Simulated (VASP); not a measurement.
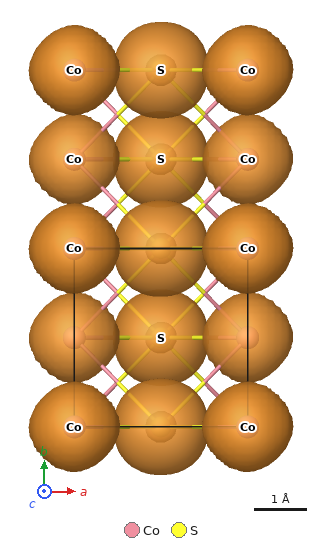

*CoS. Isosurface of the valence pseudo-density at 0.6 e/Å³ (orange), seen along the c axis. Sticks mark near contacts.*

Space group Pm; a generated structure, not necessarily the stable one; built by placing these elements on a known structure type; changed on purpose from its base cell (strain = 0.01); computed pressure about −15 GPa in this cell; spin-polarised.

Level of theory: VASP Kohn-Sham DFT of a periodic cell, PBE, VASP PAW PBE potentials, recommended (VASP 6.6.1).

In a PAW calculation such maps are meaningful between the atoms, not at the nuclei.

```
Co S
1.0
     0.00000    0.00000    3.37242
    -1.74272   -3.00121    0.00000
     5.16832   -2.96665    0.00000
Co S
2 2
Direct
  0.00000 0.50000 0.50000
  0.00000 0.00000 0.00000
  0.50000 0.50000 0.16667
  0.50000 0.00000 0.66667
```

Question: Which contacts does the surface bridge?

Answer: At this value the density breaks into separate islands; it holds about 60 % of the electrons treated as valence. It bridges none of the near contacts. It is pinched off along the shortest Co–S (2.61 Å) contacts. On the grid the lowest density along these lines, outside the cores, is 0.28 e/Å³ (Co–S, 2.61 Å).

Question: Which magnetic arrangement did the calculation end in?

Answer: Parallel moments, as they must be, since the calculation's own cell holds one magnetic site; site moments Co: +2.1 μB (×2) in one cell of 4 atoms, with smaller moments on S (up to +0.14 μB).

The PBE single point behind this (2 atoms in its input) took 2.3 min of wall time on one MPI rank of Intel Xeon 6975P-C (Granite Rapids). Launch command: `mpirun -np 1 vasp_std > vasp.out`. The host was shared with other jobs, which can slow a run.
